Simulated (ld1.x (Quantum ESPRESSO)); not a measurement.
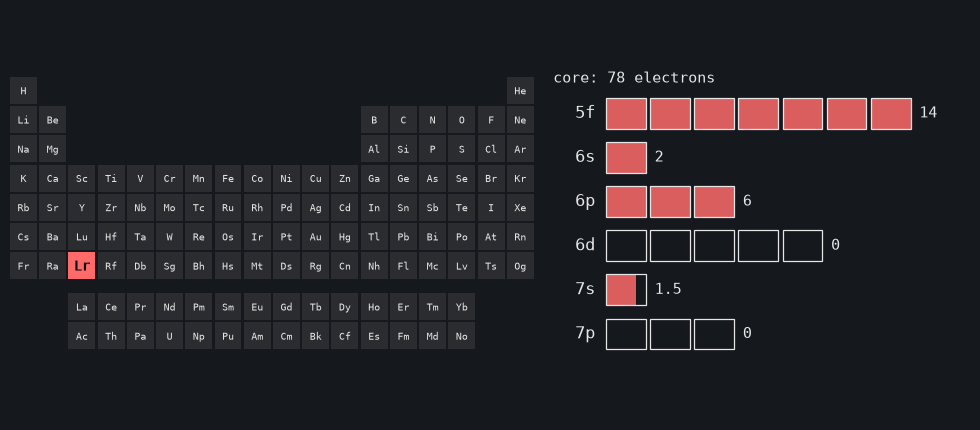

Figure 1. Left, the place of lawrencium in the periodic table; right, the valence shells of the reference configuration: a box for each of the 2l + 1 orbitals, shaded by the share of the shell that is filled, with the electron count at the right.

Run report: Lr, pseudopotential generation (part 1 of 2)

System: lawrencium (Lr, Z = 103), core [Xe] 4f14 5d10, reference valence 5f14 6s2 6p6 6d0 7s1.5 7p0 (an ion of charge +1.5), valence charge 25.
Method: TM potential, LDA (PZ), fully relativistic, made with ld1.x (Quantum ESPRESSO) 7.5.

### The input
```
 &input
   title='Lr', zed=103., rel=2, dft='PZ', iswitch=3,
   config='[Rn] 5f14 6d0 7s1.5 7p0', rel_dist='average',
   nld=7, rlderiv=3.30, eminld=-8.0, emaxld=5.0, deld=0.04
 /
 &inputp
   pseudotype=2, tm=.true., lloc=2,
   nlcc=.true., new_core_ps=.true.,
   file_pseudopw='Lr.UPF', file_wfcaegen='ae.wfc', file_wfcncgen='nc.wfc', file_beta='beta', file_chi='chi'
 /
4
6S  1  0   2.00   0.00  1.40  1.40  0.0
6P  2  1   6.00   0.00  1.40  1.40  0.0
5F  4  3  14.00   0.00  1.45  1.45  0.0
6D  3  2   0.00   0.00  3.05  3.05  0.0
 &test
   configts(1)='5f14 6s2 6p6 6d0 7s1.5 7p0'
 /
```

### Input of the test run
```
 &input
   title='Lr', zed=103., rel=2, dft='PZ', iswitch=2,
   config='[Rn] 5f14 6d0 7s1.5 7p0', rel_dist='average'
 /
 &test
   file_pseudo='Lr.UPF', nconf=8,
   configts(1)='5f14 6s2 6p6 6d0 7s1.5 7p0',
   configts(2)='5f14 6s2 6p6 6d0 7s2 7p1',
   configts(3)='5f14 6s2 6p6 6d0 7s2 7p0',
   configts(4)='5f14 6s2 6p6 6d0 7s1 7p0',
   configts(5)='5f14 6s2 6p6 6d1 7s1 7p0',
   configts(6)='5f14 6s2 6p6 6d0 7s0 7p0',
   configts(7)='5f14 6s2 6p6 6d0.5 7s1.5 7p1',
   configts(8)='5f13 6s2 6p6 6d0 7s0 7p0'
 /
```

Run as:
```bash
ld1.x < Lr.in > Lr.out
```

### The program's output
```
     Program LD1 v.7.5
     --------------------------- All-electron run ----------------------------

     Lr
     dirac relativistic calculation

     atomic number is103.00
     dft =PZ   lsd =0 sic =0 latt =0  beta=0.20 tr2=1.0E-14
     Exchange-correlation= PZ
                           (   1   1   0   0   0   0   0)
     mesh =1301 r(mesh) = 101.01520 a.u. xmin = -7.00 dx = 0.01250
     1 Ry =  13.60569312 eV, c = 137.03599908

     n l j   nl                  e(Ry)          e(Ha)          e(eV)
     Spin orbit split results
     1 0 0.5 1S 1( 2.00)    -11300.3464     -5650.1732   -153749.0451
     2 0 0.5 2S 1( 2.00)     -2208.2703     -1104.1352    -30045.0481
     2 1 0.5 2P 1( 2.00)     -2135.5012     -1067.7506    -29054.9744
     2 1 1.5 2P 1( 4.00)     -1632.8401      -816.4201    -22215.9218
     3 0 0.5 3S 1( 2.00)      -577.1193      -288.5597     -7852.1085
     3 1 0.5 3P 1( 2.00)      -544.3485      -272.1743     -7406.2391
     3 1 1.5 3P 1( 4.00)      -425.1275      -212.5638     -5784.1543
     4 0 0.5 4S 1( 2.00)      -156.8288       -78.4144     -2133.7640
     4 1 0.5 4P 1( 2.00)      -141.6643       -70.8322     -1927.4413
     4 1 1.5 4P 1( 4.00)      -108.8524       -54.4262     -1481.0123
     3 2 1.5 3D 1( 4.00)      -376.2081      -188.1041     -5118.5720
     3 2 2.5 3D 1( 6.00)      -353.9127      -176.9564     -4815.2280
     5 0 0.5 5S 1( 2.00)       -37.4125       -18.7062      -509.0225
     5 1 0.5 5P 1( 2.00)       -31.0598       -15.5299      -422.5894
     5 1 1.5 5P 1( 4.00)       -22.2873       -11.1437      -303.2342
     4 2 1.5 4D 1( 4.00)       -85.7171       -42.8586     -1166.2411
     4 2 2.5 4D 1( 6.00)       -80.0171       -40.0086     -1088.6885
     6 0 0.5 6S 1( 2.00)        -6.1025        -3.0513       -83.0289
     5 2 1.5 5D 1( 4.00)       -13.2069        -6.6034      -179.6884
     5 2 2.5 5D 1( 6.00)       -11.9281        -5.9640      -162.2896
     4 3 2.5 4F 1( 6.00)       -49.5015       -24.7507      -673.5022
     4 3 3.5 4F 1( 8.00)       -47.8900       -23.9450      -651.5765
     6 1 0.5 6P 1( 2.00)        -4.1738        -2.0869       -56.7875
     6 1 1.5 6P 1( 4.00)        -2.8029        -1.4015       -38.1356
     5 3 2.5 5F 1( 6.00)        -1.8558        -0.9279       -25.2499
     5 3 3.5 5F 1( 8.00)        -1.6601        -0.8301       -22.5869
     6 2 1.5 6D 1( 0.00)        -0.9291        -0.4645       -12.6407
     6 2 2.5 6D 1( 0.00)        -0.8565        -0.4282       -11.6527
     7 0 0.5 7S 1( 1.50)        -1.1136        -0.5568       -15.1509
     7 1 0.5 7P 1( 0.00)        -0.7635        -0.3818       -10.3879
     7 1 1.5 7P 1( 0.00)        -0.6186        -0.3093        -8.4160
     Averaged results
     1 0     1S 1( 2.00)    -11300.3464     -5650.1732   -153749.0451
     2 0     2S 1( 2.00)     -2208.2703     -1104.1352    -30045.0481
     2 1     2P 1( 6.00)     -1800.3938      -900.1969    -24495.6060
     3 0     3S 1( 2.00)      -577.1193      -288.5597     -7852.1085
     3 1     3P 1( 6.00)      -464.8678      -232.4339     -6324.8492
     4 0     4S 1( 2.00)      -156.8288       -78.4144     -2133.7640
     4 1     4P 1( 6.00)      -119.7897       -59.8949     -1629.8220
     3 2     3D 1(10.00)      -362.8309      -181.4154     -4936.5656
     5 0     5S 1( 2.00)       -37.4125       -18.7062      -509.0225
     5 1     5P 1( 6.00)       -25.2115       -12.6057      -343.0193
     4 2     4D 1(10.00)       -82.2971       -41.1486     -1119.7095
     6 0     6S 1( 2.00)        -6.1025        -3.0513       -83.0289
     5 2     5D 1(10.00)       -12.4396        -6.2198      -169.2491
     4 3     4F 1(14.00)       -48.5806       -24.2903      -660.9732
     6 1     6P 1( 6.00)        -3.2599        -1.6299       -44.3529
     5 3     5F 1(14.00)        -1.7440        -0.8720       -23.7282
     6 2     6D 1( 0.00)        -0.8855        -0.4428       -12.0479
     7 0     7S 1( 1.50)        -1.1136        -0.5568       -15.1509
     7 1     7P 1( 0.00)        -0.6669        -0.3334        -9.0733

     final scf error:  8.5E-15 reached in  32 iterations

     Etot =  -75533.394702 Ry,  -37766.697351 Ha,-1027684.188855 eV

     Ekin =  100412.001283 Ry,   50206.000641 Ha, 1366174.875321 eV
     Encl = -202369.292220 Ry, -101184.646110 Ha,-2753374.487465 eV
     Eh   =   27577.044691 Ry,   13788.522345 Ha,  375204.807305 eV
     Exc  =   -1153.148456 Ry,    -576.574228 Ha,  -15689.384016 eV

     normalization and overlap integrals

     s(1S/1S) =  1.000000  <r> =   0.0114  <r2> =    0.0002  r(max) =   0.0064
     s(2S/2S) =  1.000000  <r> =   0.0469  <r2> =    0.0027  r(max) =   0.0404
     s(2P/2P) =  1.000000  <r> =   0.0373  <r2> =    0.0018  r(max) =   0.0284
     s(2P/2P) =  1.000000  <r> =   0.0492  <r2> =    0.0030  r(max) =   0.0384
     s(3S/3S) =  1.000000  <r> =   0.1231  <r2> =    0.0175  r(max) =   0.1154
     s(3P/3P) =  1.000000  <r> =   0.1149  <r2> =    0.0156  r(max) =   0.1057
     s(3P/3P) =  1.000000  <r> =   0.1361  <r2> =    0.0216  r(max) =   0.1259
     s(4S/4S) =  1.000000  <r> =   0.2652  <r2> =    0.0796  r(max) =   0.2535
     s(4P/4P) =  1.000000  <r> =   0.2620  <r2> =    0.0784  r(max) =   0.2504
     s(4P/4P) =  1.000000  <r> =   0.3021  <r2> =    0.1037  r(max) =   0.2873
     s(3D/3D) =  1.000000  <r> =   0.1165  <r2> =    0.0160  r(max) =   0.0968
     s(3D/3D) =  1.000000  <r> =   0.1226  <r2> =    0.0175  r(max) =   0.1018
     s(5S/5S) =  1.000000  <r> =   0.5347  <r2> =    0.3200  r(max) =   0.5170
     s(5P/5P) =  1.000000  <r> =   0.5493  <r2> =    0.3393  r(max) =   0.5235
     s(5P/5P) =  1.000000  <r> =   0.6330  <r2> =    0.4502  r(max) =   0.6007
     s(4D/4D) =  1.000000  <r> =   0.2949  <r2> =    0.1001  r(max) =   0.2733
     s(4D/4D) =  1.000000  <r> =   0.3061  <r2> =    0.1077  r(max) =   0.2837
     s(6S/6S) =  1.000000  <r> =   1.1728  <r2> =    1.5381  r(max) =   1.0674
     s(5D/5D) =  1.000000  <r> =   0.6867  <r2> =    0.5359  r(max) =   0.6315
     s(5D/5D) =  1.000000  <r> =   0.7149  <r2> =    0.5808  r(max) =   0.6556
     s(4F/4F) =  1.000000  <r> =   0.2874  <r2> =    0.0958  r(max) =   0.2352
     s(4F/4F) =  1.000000  <r> =   0.2927  <r2> =    0.0992  r(max) =   0.2412
     s(6P/6P) =  1.000000  <r> =   1.2993  <r2> =    1.9009  r(max) =   1.1506
     s(6P/6P) =  1.000000  <r> =   1.5804  <r2> =    2.8185  r(max) =   1.3706
     s(5F/5F) =  1.000000  <r> =   0.9751  <r2> =    1.1558  r(max) =   0.7522
     s(5F/5F) =  1.000000  <r> =   1.0098  <r2> =    1.2468  r(max) =   0.7713
     s(6D/6D) =  1.000000  <r> =   2.4216  <r2> =    6.8426  r(max) =   1.8970
     s(6D/6D) =  1.000000  <r> =   2.5785  <r2> =    7.7481  r(max) =   2.0193
     s(7S/7S) =  1.000000  <r> =   3.0522  <r2> =   10.4077  r(max) =   2.6920
     s(7P/7P) =  1.000000  <r> =   3.6688  <r2> =   15.0736  r(max) =   3.2471
     s(7P/7P) =  1.000000  <r> =   4.2960  <r2> =   20.6194  r(max) =   3.8681

     ------------------------ End of All-electron run ------------------------

     --------------------- Generating NC pseudopotential ---------------------

      Generating local pot.: lloc=2, j= 1.50, matching radius rcloc =   3.0500

      Generating local pot.: lloc=2, j= 2.50, matching radius rcloc =   3.0500

      Computing core charge for nlcc:

       r > 0.71 : true rho core
      Core charge pseudized with two Bessel functions
      Integrated core pseudo-charge :  31.43

     Fully relativistic calculation: |psi|^2

     Wfc 6S LC norm =  0.99953389 SC norm =  0.00046611 missing  0.00000000

     Wfc 6P LC norm =  0.99962404 SC norm =  0.00037595 missing  0.00000001

     Wfc 6P LC norm =  0.99974948 SC norm =  0.00025037 missing  0.00000014

     Wfc 5F LC norm =  0.99936114 SC norm =  0.00063886 missing  0.00000000

     Wfc 5F LC norm =  0.99939630 SC norm =  0.00060365 missing  0.00000005

      Wfc   6S  rcut= 1.405  Using Troullier-Martins method

      Wfc   6P  rcut= 1.405  Using Troullier-Martins method

      Wfc   6P  rcut= 1.405  Using Troullier-Martins method

      Wfc   5F  rcut= 1.441  Using Troullier-Martins method

      Wfc   5F  rcut= 1.441  Using Troullier-Martins method

     ------------------- End of pseudopotential generation -------------------

     --------------------------- All-electron run ----------------------------

     Lr
     dirac relativistic calculation

     atomic number is103.00
     dft =PZ   lsd =0 sic =0 latt =0  beta=0.20 tr2=1.0E-14
     Exchange-correlation= PZ
                           (   1   1   0   0   0   0   0)
     mesh =1301 r(mesh) = 101.01520 a.u. xmin = -7.00 dx = 0.01250
     1 Ry =  13.60569312 eV, c = 137.03599908

     n l j   nl                  e(Ry)          e(Ha)          e(eV)
     Spin orbit split results
     1 0 0.5 1S 1( 2.00)    -11300.3464     -5650.1732   -153749.0451
     2 0 0.5 2S 1( 2.00)     -2208.2703     -1104.1352    -30045.0481
     2 1 0.5 2P 1( 2.00)     -2135.5012     -1067.7506    -29054.9744
     2 1 1.5 2P 1( 4.00)     -1632.8401      -816.4201    -22215.9218
     3 0 0.5 3S 1( 2.00)      -577.1193      -288.5597     -7852.1085
     3 1 0.5 3P 1( 2.00)      -544.3485      -272.1743     -7406.2391
     3 1 1.5 3P 1( 4.00)      -425.1275      -212.5638     -5784.1543
     4 0 0.5 4S 1( 2.00)      -156.8288       -78.4144     -2133.7640
     4 1 0.5 4P 1( 2.00)      -141.6643       -70.8322     -1927.4413
     4 1 1.5 4P 1( 4.00)      -108.8524       -54.4262     -1481.0123
     3 2 1.5 3D 1( 4.00)      -376.2081      -188.1041     -5118.5720
     3 2 2.5 3D 1( 6.00)      -353.9127      -176.9564     -4815.2280
     5 0 0.5 5S 1( 2.00)       -37.4125       -18.7062      -509.0225
     5 1 0.5 5P 1( 2.00)       -31.0598       -15.5299      -422.5894
     5 1 1.5 5P 1( 4.00)       -22.2873       -11.1437      -303.2342
     4 2 1.5 4D 1( 4.00)       -85.7171       -42.8586     -1166.2411
     4 2 2.5 4D 1( 6.00)       -80.0171       -40.0086     -1088.6885
     6 0 0.5 6S 1( 2.00)        -6.1025        -3.0513       -83.0289
     5 2 1.5 5D 1( 4.00)       -13.2069        -6.6034      -179.6884
     5 2 2.5 5D 1( 6.00)       -11.9281        -5.9640      -162.2896
     4 3 2.5 4F 1( 6.00)       -49.5015       -24.7507      -673.5022
     4 3 3.5 4F 1( 8.00)       -47.8900       -23.9450      -651.5765
     6 1 0.5 6P 1( 2.00)        -4.1738        -2.0869       -56.7875
     6 1 1.5 6P 1( 4.00)        -2.8029        -1.4015       -38.1356
     5 3 2.5 5F 1( 6.00)        -1.8558        -0.9279       -25.2499
     5 3 3.5 5F 1( 8.00)        -1.6601        -0.8301       -22.5869
     6 2 1.5 6D 1( 0.00)        -0.9291        -0.4645       -12.6407
     6 2 2.5 6D 1( 0.00)        -0.8565        -0.4282       -11.6527
     7 0 0.5 7S 1( 1.50)        -1.1136        -0.5568       -15.1509
     7 1 0.5 7P 1( 0.00)        -0.7635        -0.3818       -10.3879
     7 1 1.5 7P 1( 0.00)        -0.6186        -0.3093        -8.4160
     Averaged results
     1 0     1S 1( 2.00)    -11300.3464     -5650.1732   -153749.0451
     2 0     2S 1( 2.00)     -2208.2703     -1104.1352    -30045.0481
     2 1     2P 1( 6.00)     -1800.3938      -900.1969    -24495.6060
     3 0     3S 1( 2.00)      -577.1193      -288.5597     -7852.1085
     3 1     3P 1( 6.00)      -464.8678      -232.4339     -6324.8492
     4 0     4S 1( 2.00)      -156.8288       -78.4144     -2133.7640
     4 1     4P 1( 6.00)      -119.7897       -59.8949     -1629.8220
     3 2     3D 1(10.00)      -362.8309      -181.4154     -4936.5656
     5 0     5S 1( 2.00)       -37.4125       -18.7062      -509.0225
     5 1     5P 1( 6.00)       -25.2115       -12.6057      -343.0193
     4 2     4D 1(10.00)       -82.2971       -41.1486     -1119.7095
     6 0     6S 1( 2.00)        -6.1025        -3.0513       -83.0289
     5 2     5D 1(10.00)       -12.4396        -6.2198      -169.2491
     4 3     4F 1(14.00)       -48.5806       -24.2903      -660.9732
     6 1     6P 1( 6.00)        -3.2599        -1.6299       -44.3529
     5 3     5F 1(14.00)        -1.7440        -0.8720       -23.7282
     6 2     6D 1( 0.00)        -0.8855        -0.4428       -12.0479
     7 0     7S 1( 1.50)        -1.1136        -0.5568       -15.1509
     7 1     7P 1( 0.00)        -0.6669        -0.3334        -9.0733

     final scf error:  8.5E-15 reached in  32 iterations

     Etot =  -75533.394702 Ry,  -37766.697351 Ha,-1027684.188855 eV

     Ekin =  100412.001283 Ry,   50206.000641 Ha, 1366174.875321 eV
     Encl = -202369.292220 Ry, -101184.646110 Ha,-2753374.487465 eV
     Eh   =   27577.044691 Ry,   13788.522345 Ha,  375204.807305 eV
     Exc  =   -1153.148456 Ry,    -576.574228 Ha,  -15689.384016 eV

     normalization and overlap integrals

     s(1S/1S) =  1.000000  <r> =   0.0114  <r2> =    0.0002  r(max) =   0.0064
     s(2S/2S) =  1.000000  <r> =   0.0469  <r2> =    0.0027  r(max) =   0.0404
     s(2P/2P) =  1.000000  <r> =   0.0373  <r2> =    0.0018  r(max) =   0.0284
     s(2P/2P) =  1.000000  <r> =   0.0492  <r2> =    0.0030  r(max) =   0.0384
     s(3S/3S) =  1.000000  <r> =   0.1231  <r2> =    0.0175  r(max) =   0.1154
     s(3P/3P) =  1.000000  <r> =   0.1149  <r2> =    0.0156  r(max) =   0.1057
     s(3P/3P) =  1.000000  <r> =   0.1361  <r2> =    0.0216  r(max) =   0.1259
     s(4S/4S) =  1.000000  <r> =   0.2652  <r2> =    0.0796  r(max) =   0.2535
     s(4P/4P) =  1.000000  <r> =   0.2620  <r2> =    0.0784  r(max) =   0.2504
     s(4P/4P) =  1.000000  <r> =   0.3021  <r2> =    0.1037  r(max) =   0.2873
     s(3D/3D) =  1.000000  <r> =   0.1165  <r2> =    0.0160  r(max) =   0.0968
     s(3D/3D) =  1.000000  <r> =   0.1226  <r2> =    0.0175  r(max) =   0.1018
     s(5S/5S) =  1.000000  <r> =   0.5347  <r2> =    0.3200  r(max) =   0.5170
     s(5P/5P) =  1.000000  <r> =   0.5493  <r2> =    0.3393  r(max) =   0.5235
     s(5P/5P) =  1.000000  <r> =   0.6330  <r2> =    0.4502  r(max) =   0.6007
     s(4D/4D) =  1.000000  <r> =   0.2949  <r2> =    0.1001  r(max) =   0.2733
     s(4D/4D) =  1.000000  <r> =   0.3061  <r2> =    0.1077  r(max) =   0.2837
     s(6S/6S) =  1.000000  <r> =   1.1728  <r2> =    1.5381  r(max) =   1.0674
     s(5D/5D) =  1.000000  <r> =   0.6867  <r2> =    0.5359  r(max) =   0.6315
     s(5D/5D) =  1.000000  <r> =   0.7149  <r2> =    0.5808  r(max) =   0.6556
     s(4F/4F) =  1.000000  <r> =   0.2874  <r2> =    0.0958  r(max) =   0.2352
     s(4F/4F) =  1.000000  <r> =   0.2927  <r2> =    0.0992  r(max) =   0.2412
     s(6P/6P) =  1.000000  <r> =   1.2993  <r2> =    1.9009  r(max) =   1.1506
     s(6P/6P) =  1.000000  <r> =   1.5804  <r2> =    2.8185  r(max) =   1.3706
     s(5F/5F) =  1.000000  <r> =   0.9751  <r2> =    1.1558  r(max) =   0.7522
     s(5F/5F) =  1.000000  <r> =   1.0098  <r2> =    1.2468  r(max) =   0.7713
     s(6D/6D) =  1.000000  <r> =   2.4216  <r2> =    6.8426  r(max) =   1.8970
     s(6D/6D) =  1.000000  <r> =   2.5785  <r2> =    7.7481  r(max) =   2.0193
     s(7S/7S) =  1.000000  <r> =   3.0522  <r2> =   10.4077  r(max) =   2.6920
     s(7P/7P) =  1.000000  <r> =   3.6688  <r2> =   15.0736  r(max) =   3.2471
     s(7P/7P) =  1.000000  <r> =   4.2960  <r2> =   20.6194  r(max) =   3.8681

     ------------------------ End of All-electron run ------------------------

     Computing logarithmic derivative in   3.30865

       Warning: n=4, l=3 expected 0 nodes, found 1
       Setting wfc to zero for this iteration
       (This warning will only be printed once per wavefunction)

       Warning: n=1, l=0 expected 0 nodes, found 1
       Setting wfc to zero for this iteration
       (This warning will only be printed once per wavefunction)

       Warning: n=2, l=1 expected 0 nodes, found 1
       Setting wfc to zero for this iteration
       (This warning will only be printed once per wavefunction)

     Computing logarithmic derivative in   3.30865
     Computing the partial wave expansion
     R is outside the sphere for l=    0 j= 0.50
     R is outside the sphere for l=    1 j= 0.50
     R is outside the sphere for l=    1 j= 1.50
       no projector for channel:   2
       no projector for channel:   2
     R is outside the sphere for l=    3 j= 2.50
     R is outside the sphere for l=    3 j= 3.50

     ---------------------- Testing the pseudopotential ----------------------

     Lr
     dirac relativistic calculation

     atomic number is103.00   valence charge is 25.00
     dft =PZ   lsd =0 sic =0 latt =0  beta=0.20 tr2=1.0E-14
     mesh =1301 r(mesh) = 101.01520 xmin = -7.00 dx = 0.01250

     n l  j  nl             e AE (Ry)       e PS (Ry)    De AE-PS (Ry)
     4 3 2.5 5F   1( 6.00)       -1.85584       -1.85582       -0.00002
     4 3 3.5 5F   1( 8.00)       -1.66011       -1.66013        0.00002
     1 0 0.5 6S   1( 2.00)       -6.10251       -6.10254        0.00003
     2 1 0.5 6P   1( 2.00)       -4.17380       -4.17381        0.00000
     2 1 1.5 6P   1( 4.00)       -2.80292       -2.80296        0.00004
     3 2 1.5 6D   1( 0.00)       -0.92908       -0.88360       -0.04548  !
     3 2 2.5 6D   1( 0.00)       -0.85646       -0.88360        0.02714  !
     2 0 0.5 7S   1( 1.50)       -1.11357       -1.21845        0.10488  !
     3 1 0.5 7P   1( 0.00)       -0.76350       -0.76425        0.00075
     3 1 1.5 7P   1( 0.00)       -0.61856       -0.62660        0.00804  !

     eps = 5.9E-15  iter = 14

     Etot =  -75533.394702 Ry,  -37766.697351 Ha,-1027684.188855 eV
     Etotps =  -569.112824 Ry,    -284.556412 Ha,   -7743.174438 eV

     Ekin =     317.182151 Ry,     158.591075 Ha,    4315.483006 eV
     Encl =    -884.688520 Ry,    -442.344260 Ha,  -12036.800510 eV
     Ehrt =     406.755042 Ry,     203.377521 Ha,    5534.184276 eV
     Ecxc =    -165.737212 Ry,     -82.868606 Ha,   -2254.969651 eV
     (Ecc =    -111.354842 Ry,     -55.677421 Ha,   -1515.059811 eV)
     Epseu=    -242.624284 Ry,    -121.312142 Ha,   -3301.071557 eV

     ---------------------- End of pseudopotential test ----------------------
```

### Output of the test run (extracts)
```
     ---------------------- Testing the pseudopotential ----------------------

     Lr
     dirac relativistic calculation

     atomic number is103.00   valence charge is 25.00
     dft =PZ   lsd =0 sic =0 latt =0  beta=0.20 tr2=1.0E-14
     mesh =1301 r(mesh) = 101.01520 xmin = -7.00 dx = 0.01250

     n l  j  nl             e AE (Ry)       e PS (Ry)    De AE-PS (Ry)
     4 3 2.5 5F   1( 6.00)       -1.85584       -1.85582       -0.00002
     4 3 3.5 5F   1( 8.00)       -1.66011       -1.66013        0.00002
     1 0 0.5 6S   1( 2.00)       -6.10251       -6.10254        0.00003
     2 1 0.5 6P   1( 2.00)       -4.17380       -4.17381        0.00000
     2 1 1.5 6P   1( 4.00)       -2.80292       -2.80296        0.00004
     3 2 1.5 6D   1( 0.00)       -0.92908       -0.88360       -0.04548  !
     3 2 2.5 6D   1( 0.00)       -0.85646       -0.88360        0.02714  !
     2 0 0.5 7S   1( 1.50)       -1.11357       -1.21845        0.10488  !
     3 1 0.5 7P   1( 0.00)       -0.76350       -0.76425        0.00075
     3 1 1.5 7P   1( 0.00)       -0.61856       -0.62660        0.00804  !

     eps = 7.3E-15  iter = 15

     Etot =  -75533.394691 Ry,  -37766.697346 Ha,-1027684.188710 eV
     Etotps =  -569.112824 Ry,    -284.556412 Ha,   -7743.174439 eV
```

(Continued in part 2.) Outcome of the run: generated; the pseudo-atom misses its reference levels by up to 1.43 eV (7s, which has no pseudo-wave of its own); ld1.x warns of wrong node counts.

Cost: the run behind this needed 4.2 s on one thread (processor not recorded).
